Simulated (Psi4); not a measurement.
**C2H2BF+ (SMILES [CH+]=[C]BF) at UB3LYP/def2-SVPD**

Aim: the vertical ionisation energy of C2H2BF+ at UB3LYP/def2-SVPD, from 2 runs. 

The calculation is run with Psi4 1.11.

### Step 1. The molecule

C2H2BF+ has 6 atoms, charge +1, and is taken as a doublet. As SMILES, `[CH+]=[C]BF`. The shape is that of a GFN2-xTB optimisation.

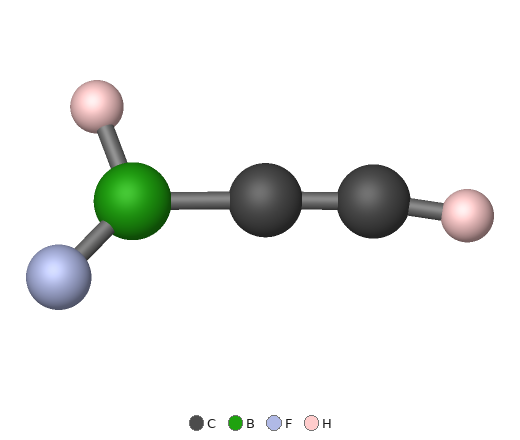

The structure, seen from a chosen angle (carbon dark grey, boron green, fluorine light blue, hydrogen pink).

### Step 2. Energy and gradient at UB3LYP/def2-SVPD

The input, input.json:

```json
{
 "schema_name": "qcschema_input",
 "schema_version": 1,
 "molecule": {
  "schema_name": "qcschema_molecule",
  "schema_version": 2,
  "symbols": ["C", "C", "B", "F", "H", "H"],
  "geometry": [-0.92169502, 1.66352591, -2.32496785, -0.21170602, 0.40169908, -0.53851525, 0.62733238, -1.19840762, 1.63829806, 0.05323358, -3.40558883, 2.35951204, -1.71760987, 2.52902047, -3.9640218, 2.17044494, 0.00975099, 2.8296759],
  "molecular_charge": 1,
  "molecular_multiplicity": 2,
  "fix_symmetry": "c1"
 },
 "driver": "gradient",
 "model": {
  "method": "b3lyp",
  "basis": "def2-SVPD"
 },
 "keywords": {
  "reference": "uks",
  "puream": true,
  "e_convergence": 1e-09,
  "d_convergence": 1e-08,
  "scf_type": "pk",
  "dft_radial_points": 99,
  "dft_spherical_points": 590,
  "maxiter": 200,
  "scf_properties": ["MAYER_INDICES", "LOWDIN_CHARGES", "WIBERG_LOWDIN_INDICES"]
 }
}
```

The run is started by

```bash
$ psi4 --qcschema input.json -n 1 --memory 1600MB
```

stdout:

```text
Psi4 1.11 release

gradient() will perform analytic gradient computation.

   => Loading Basis Set <=

    Name: DEF2-SVPD
    Role: ORBITAL
    Keyword: BASIS

         ---------------------------------------------------------
                                   SCF
                              UKS Reference
                        1 Threads,   1525 MiB Core
         ---------------------------------------------------------

  ==> Geometry <==

    Molecular point group: c1
    Full point group: C1

    Geometry (in Bohr), charge = 1, multiplicity = 2:

       Center              X                  Y                   Z               Mass
    ------------   -----------------  -----------------  -----------------  -----------------
         C           -0.828402019642     2.565882516236    -2.813308176485    12.000000000000
         C           -0.118413019642     1.304055686236    -1.026855576485    12.000000000000
         B            0.720625380358    -0.296051013764     1.149957733515    11.009305360000
         F            0.146526580358    -2.503232223764     1.871171713515    18.998403162730
         H           -1.624316869642     3.431377076236    -4.452362126485     1.007825032230
         H            2.263737940358     0.912107596236     2.341335573515     1.007825032230

  Running in c1 symmetry.

  Rotational constants: A =      2.34793  B =      0.13587  C =      0.12844 [cm^-1]
  Rotational constants: A =  70389.21117  B =   4073.42701  C =   3850.59900 [MHz]
  Nuclear repulsion =   82.962162612855195

  Charge       = 1
  Multiplicity = 2
  Electrons    = 27
  Nalpha       = 14
  Nbeta        = 13

  ==> Algorithm <==

  SCF Algorithm Type is PK.
  DIIS enabled.
  MOM disabled.
  Fractional occupation disabled.
  Guess Type is SAD.
  Energy threshold   = 1.00e-09
  Density threshold  = 1.00e-08
  Integral threshold = 1.00e-12

  ==> Primary Basis <==

  Basis Set: DEF2-SVPD
    Blend: DEF2-SVPD
    Number of shells: 41
    Number of basis functions: 99
    Number of Cartesian functions: 107
    Spherical Harmonics?: true
    Max angular momentum: 2

  ==> DFT Potential <==

   => LibXC <=

    Version 7.1.2

   => Composite Functional: B3LYP <=

    B3LYP Hyb-GGA Exchange-Correlation Functional

    Deriv               =              1
    GGA                 =           TRUE
    Meta                =          FALSE

    Exchange Hybrid     =           TRUE
    MP2 Hybrid          =          FALSE

   => Exchange Functionals <=

    0.0800   Slater exchange
    0.7200         Becke 88

   => Exact (HF) Exchange <=

    0.2000               HF

   => Correlation Functionals <=

    0.1900   Vosko, Wilk & Nusair (VWN5_RPA)
    0.8100   Lee, Yang & Parr

   => LibXC Density Thresholds  <==

    XC_HYB_GGA_XC_B3LYP:  1.00E-15

   => Molecular Quadrature <=

    Radial Scheme          =       TREUTLER
    Pruning Scheme         =           NONE
    Nuclear Scheme         =       TREUTLER

    Blocking Scheme        =         OCTREE
    BS radius alpha        =              1
    Pruning alpha          =              1
    Radial Points          =             99
    Spherical Points       =            590
    Total Points           =         338951
    Total Blocks           =           2497
    Max Points             =            256
    Max Functions          =             98
    Weights Tolerance      =       1.00E-15

  ==> Integral Setup <==

  Using in-core PK algorithm.
   Calculation information:
      Number of atoms:                   6
      Number of AO shells:              41
      Number of primitives:             69
      Number of atomic orbitals:       107
      Number of basis functions:        99

      Integral cutoff                 1.00e-12
      Number of threads:                 1

  Performing in-core PK
  Using 24507450 doubles for integral storage.
  We computed 356325 shell quartets total.
  Whereas there are 371091 unique shell quartets.

  ==> DiskJK: Disk-Based J/K Matrices <==

    J tasked:                  Yes
    K tasked:                  Yes
    wK tasked:                  No
    Memory [MiB]:              732
    Schwarz Cutoff:          1E-12

  Cached 33.4% of DFT collocation blocks in 0.282 [GiB].

  Minimum eigenvalue in the overlap matrix is 5.0529821955E-05.
  Reciprocal condition number of the overlap matrix is 6.5830315053E-06.
    Using symmetric orthogonalization.

  ==> Pre-Iterations <==

  SCF Guess: Superposition of Atomic Densities via on-the-fly atomic UHF (no occupation information).

   -------------------------
    Irrep   Nso     Nmo
   -------------------------
     A         99      99
   -------------------------
    Total      99      99
   -------------------------

  ==> Iterations <==

                        Total Energy        Delta E     RMS |[F,P]|

   @UKS iter SAD:  -201.25871539210857   -2.01259e+02   0.00000e+00
   @UKS iter   1:  -201.42564930431647   -1.66934e-01   4.74856e-03 DIIS/ADIIS
   @UKS iter   2:  -201.34018365578606    8.54656e-02   5.95128e-03 DIIS/ADIIS
   @UKS iter   3:  -201.53778448840856   -1.97601e-01   9.71644e-04 DIIS/ADIIS
   @UKS iter   4:  -201.53865365105486   -8.69163e-04   1.08775e-03 DIIS/ADIIS
   @UKS iter   5:  -201.54569667725781   -7.04303e-03   2.39869e-04 DIIS/ADIIS
   @UKS iter   6:  -201.54602333031278   -3.26653e-04   9.97727e-05 DIIS
   @UKS iter   7:  -201.54609108409517   -6.77538e-05   6.80442e-05 DIIS
   @UKS iter   8:  -201.54611832399834   -2.72399e-05   1.55799e-05 DIIS
   @UKS iter   9:  -201.54612148116090   -3.15716e-06   5.33491e-06 DIIS
   @UKS iter  10:  -201.54612197435290   -4.93192e-07   1.26566e-06 DIIS
   @UKS iter  11:  -201.54612201114003   -3.67871e-08   4.76953e-07 DIIS
   @UKS iter  12:  -201.54612202020667   -9.06664e-09   2.94511e-07 DIIS
   @UKS iter  13:  -201.54612202180627   -1.59960e-09   5.20105e-08 DIIS
   @UKS iter  14:  -201.54612202184680   -4.05294e-11   3.36885e-08 DIIS
   @UKS iter  15:  -201.54612202185569   -8.89600e-12   4.52244e-09 DIIS
  Energy and wave function converged.
[... 8 lines left out ...]
   @Spin Contamination Metric:   6.569408336E-03
   @S^2 Expected:                7.500000000E-01
   @S^2 Observed:                7.565694083E-01
   @S   Expected:                5.000000000E-01
   @S   Observed:                5.000000000E-01
[... 37 lines left out ...]
    Final Occupation by Irrep:
[... 6 lines left out ...]
  @UKS Final Energy:  -201.54612202185569
[... 3 lines left out ...]
    Nuclear Repulsion Energy =             82.9621626128551952
    One-Electron Energy =                -431.8393861730907020
    Two-Electron Energy =                 168.1206512287610622
    DFT Exchange-Correlation Energy =     -20.7895496903812393
    Empirical Dispersion Energy =           0.0000000000000000
    VV10 Nonlocal Energy =                  0.0000000000000000
    Total Energy =                       -201.5461220218556946
[... 23 lines left out ...]
 Dipole X            :          0.0745220           -0.1196030           -0.0450810
 Dipole Y            :         -1.9134068            3.5537688            1.6403620
 Dipole Z            :          1.4010311           -2.5616750           -1.1606439
[... 70 lines left out ...]
                 6

    1     0.05484746052665
    2     0.08866238127063
    3     0.24249669185891
    4    -0.01393815359187
    5    -0.00155824847786
    6     0.00000000000000

  Atomic Valences:

 #  #
 Irrep: 1
      1:    1.682809263274911
      2:    1.038263932650360
      3:    3.054721565928814
      4:    1.352328943225157
      5:    0.907530713152447
      6:    0.832735227959247

  Wiberg Bond Indices using Orthogonal Lowdin Orbitals:

  Total Bond Index:
  Irrep: 1 Size: 6 x 6

                 1                   2                   3                   4                   5

    1     0.00000000000000     2.45077690946724     0.39965423865347     0.07171808562915     0.97764348240431
    2     2.45077690946724     0.00000000000000     1.14054268699393     0.29456553200364     0.28237162892169
    3     0.39965423865347     1.14054268699393     0.00000000000000     1.90959922737301     0.03044835668442
    4     0.07171808562915     0.29456553200364     1.90959922737301     0.00000000000000     0.00489452726692
    5     0.97764348240431     0.28237162892169     0.03044835668442     0.00489452726692     0.00000000000000
    6     0.07530407191786     0.26359232921925     0.64351255344329     0.18245325928833     0.00527964023345

                 6

    1     0.07530407191786
    2     0.26359232921925
    3     0.64351255344329
    4     0.18245325928833
    5     0.00527964023345
    6     0.00000000000000

  Alpha Contribution:
  Irrep: 1 Size: 6 x 6

                 1                   2                   3                   4                   5

    1     0.00000000000000     1.41522150347296     0.18614191356776     0.02310354282588     0.50280453028451
    2     1.41522150347296     0.00000000000000     0.55288788848148     0.12860144055059     0.15239395832936
    3     0.18614191356776     0.55288788848148     0.00000000000000     0.96071790789933     0.01390123373728
    4     0.02310354282588     0.12860144055059     0.96071790789933     0.00000000000000     0.00151180587681
    5     0.50280453028451     0.15239395832936     0.01390123373728     0.00151180587681     0.00000000000000
    6     0.01833224591977     0.10867691346674     0.39583591560673     0.10242030534025     0.00121350290434

                 6

    1     0.01833224591977
    2     0.10867691346674
    3     0.39583591560673
    4     0.10242030534025
    5     0.00121350290434
    6     0.00000000000000

  Beta Contribution:
  Irrep: 1 Size: 6 x 6

                 1                   2                   3                   4                   5

    1     0.00000000000000     1.03555540599428     0.21351232508571     0.04861454280327     0.47483895211980
    2     1.03555540599428     0.00000000000000     0.58765479851245     0.16596409145306     0.12997767059233
    3     0.21351232508571     0.58765479851245     0.00000000000000     0.94888131947368     0.01654712294713
    4     0.04861454280327     0.16596409145306     0.94888131947368     0.00000000000000     0.00338272139011
    5     0.47483895211980     0.12997767059233     0.01654712294713     0.00338272139011     0.00000000000000
    6     0.05697182599809     0.15491541575251     0.24767663783655     0.08003295394808     0.00406613732911

                 6

    1     0.05697182599809
    2     0.15491541575251
    3     0.24767663783655
    4     0.08003295394808
    5     0.00406613732911
    6     0.00000000000000

  Atomic Valences:

 #  #
 Irrep: 1
      1:    3.975096788072035
      2:    4.431849086605757
      3:    4.123757063148117
      4:    2.463230631561049
      5:    1.300637635510790
      6:    1.170141854102174

	total time  =         17 seconds =       0.28 minutes

         ------------------------------------------------------------
                                   SCF GRAD
         ------------------------------------------------------------

  ==> Geometry <==

    Molecular point group: c1
    Full point group: C1

    Geometry (in Bohr), charge = 1, multiplicity = 2:

       Center              X                  Y                   Z               Mass
    ------------   -----------------  -----------------  -----------------  -----------------
         C           -0.828402019642     2.565882516236    -2.813308176485    12.000000000000
         C           -0.118413019642     1.304055686236    -1.026855576485    12.000000000000
         B            0.720625380358    -0.296051013764     1.149957733515    11.009305360000
         F            0.146526580358    -2.503232223764     1.871171713515    18.998403162730
         H           -1.624316869642     3.431377076236    -4.452362126485     1.007825032230
         H            2.263737940358     0.912107596236     2.341335573515     1.007825032230

  Nuclear repulsion =   82.962162612855195

  ==> Basis Set <==

  Basis Set: DEF2-SVPD
    Blend: DEF2-SVPD
    Number of shells: 41
    Number of basis functions: 99
    Number of Cartesian functions: 107
    Spherical Harmonics?: true
    Max angular momentum: 2

  ==> DirectJKGrad: Integral-Direct SCF Gradients <==

    Gradient:                    1
    J tasked:                  Yes
    K tasked:                  Yes
    wK tasked:                  No
    Integrals threads:           1
    Schwarz Cutoff:          1E-12

  ==> DFT Potential <==

   => LibXC <=

    Version 7.1.2

   => Composite Functional: B3LYP <=

    B3LYP Hyb-GGA Exchange-Correlation Functional

    Deriv               =              1
    GGA                 =           TRUE
    Meta                =          FALSE

    Exchange Hybrid     =           TRUE
    MP2 Hybrid          =          FALSE

   => Exchange Functionals <=

    0.0800   Slater exchange
    0.7200         Becke 88

   => Exact (HF) Exchange <=

    0.2000               HF

   => Correlation Functionals <=

    0.1900   Vosko, Wilk & Nusair (VWN5_RPA)
    0.8100   Lee, Yang & Parr

   => LibXC Density Thresholds  <==

    XC_HYB_GGA_XC_B3LYP:  1.00E-15

   => Molecular Quadrature <=

    Radial Scheme          =       TREUTLER
    Pruning Scheme         =           NONE
    Nuclear Scheme         =       TREUTLER

    Blocking Scheme        =         OCTREE
    BS radius alpha        =              1
    Pruning alpha          =              1
    Radial Points          =             99
    Spherical Points       =            590
    Total Points           =         338951
    Total Blocks           =           2497
    Max Points             =            256
    Max Functions          =             98
    Weights Tolerance      =       1.00E-15

  -Total Gradient:
     Atom            X                  Y                   Z
    ------   -----------------  -----------------  -----------------
       1        0.013977558746    -0.026190107037     0.036284157295
       2       -0.011708407879     0.031991103163    -0.037377979719
       3       -0.001908718400    -0.003672723074     0.000605987665
       4        0.007253374826     0.019566892001    -0.003929658292
       5        0.003787121186    -0.009431743637     0.011254691767
       6       -0.011392392936    -0.012289541365    -0.006811485647

	total time  =          4 seconds =       0.07 minutes

    Psi4 run time: 0:00:20.89
```

The result, in JSON:

```text
{
 "driver": "gradient",
 "model": {
  "method": "b3lyp",
  "basis": "def2-SVPD"
 },
 "success": true,
 "return_result": [0.013977558746414298, -0.026190107036626283, 0.036284157294701434, -0.011708407879184368, 0.03199110316257003, -0.037377979718727763, -0.001908718400018175, -0.0036727230744850736, 0.0006059876648963941, 0.007253374825545639, 0.019566892000932035, -0.0039296582918065676, 0.0037871211855005915, -0.009431743636823461, 0.011254691767385083, -0.011392392935739445, -0.012289541364619253, -0.006811485647147064],
 "properties": {
  "calcinfo_nbasis": 99,
  "calcinfo_nmo": 99,
  "calcinfo_nalpha": 14,
  "calcinfo_nbeta": 13,
  "calcinfo_natom": 6,
  "nuclear_repulsion_energy": 82.9621626128552,
  "return_energy": -201.5461220218557,
  "return_gradient": [0.013977558746414298, -0.026190107036626283, 0.036284157294701434, -0.011708407879184368, 0.03199110316257003, -0.037377979718727763, -0.001908718400018175, -0.0036727230744850736, 0.0006059876648963941, 0.007253374825545639, 0.019566892000932035, -0.0039296582918065676, 0.0037871211855005915, -0.009431743636823461, 0.011254691767385083, -0.011392392935739445, -0.012289541364619253, -0.006811485647147064],
  "scf_one_electron_energy": -431.8393861730907,
  "scf_two_electron_energy": 168.12065122876106,
  "scf_xc_energy": -20.78954969038124,
  "scf_dipole_moment": [-0.04508099972435958, 1.640361965582533, -1.1606439142095961],
  "scf_total_energy": -201.5461220218557,
  "scf_total_gradient": [0.013977558746414298, -0.026190107036626283, 0.036284157294701434, -0.011708407879184368, 0.03199110316257003, -0.037377979718727763, -0.001908718400018175, -0.0036727230744850736, 0.0006059876648963941, 0.007253374825545639, 0.019566892000932035, -0.0039296582918065676, 0.0037871211855005915, -0.009431743636823461, 0.011254691767385083, -0.011392392935739445, -0.012289541364619253, -0.006811485647147064],
  "scf_iterations": 15
 }
}
```

It took 22 s on 1 thread of AMD EPYC 9R45 (Zen 5), shared host; peak memory 0.7 GiB.

(Continued in part 2 of 2.)
